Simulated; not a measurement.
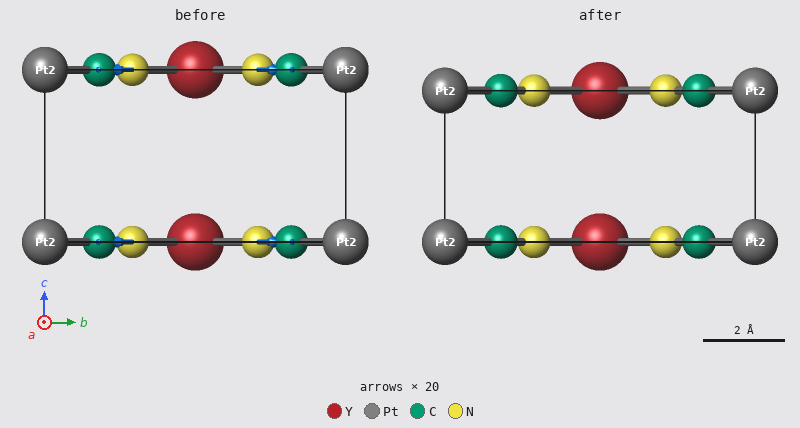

The structure of a crystal of YPtC₄N₄ (a generated structure, set up in P4/mmm) (coarse preliminary run) before (left) and after (right) a relaxation, at one scale. The blue arrows give the displacements (the part carried along by the change of the cell is left out), magnified 20 times.

The picture is a ball-and-stick view of the cell of the calculation, seen along the a axis.

Level of theory: DFT PBE, scalar-relativistic, plane waves, PAW. Settings: plane-wave cutoff 420 eV; k-point mesh 2 × 2 × 4; occupations gaussian; smearing width 0.1 eV; no spin polarisation; cell and atoms relaxed; force threshold 0.04 eV/Å; at most 70 steps.

What changed between the two?

The largest moves relative to the cell, 0.039 Å, are those of N atoms. Largest moves by element: N 0.039 Å, C 0.006 Å. Pt and Y stay in place. The volume changes by −6.5 %, with a = b 7.491 → 7.724 Å (+3.1 %), c 4.289 → 3.771 Å (−12.1 %). Near-neighbour distances that change, for instance: C–Y 3.380 → 3.491 Å, N–Y 2.210 → 2.318 Å, C–Pt 1.917 → 1.971 Å. The space group stays P4/mmm (No. 123). After 4 accepted moves (6 points after the start) the energy has fallen by 56.2 meV per atom. Largest force component: 0.48 eV/Å at the start, 0.014 eV/Å at the end. Pressure: 5.28 GPa at the start and −0.04 GPa at the end. The line search rejected the trial step at point 4 of the run, counted from 0. The SCF was repeated once at an unchanged geometry on a basis and grid sized afresh for the cell, which shifted the energy by 0.1 meV per atom at most. Cost: 2 min on 1 thread of Arm Neoverse N1, with other jobs on the host, peak memory 0.49 GiB.

Limits of the set-up: the k-point mesh may be coarse for a cell with partly filled bands; without a dispersion correction the spacing of layers or molecules that only dispersion holds together is unreliable.
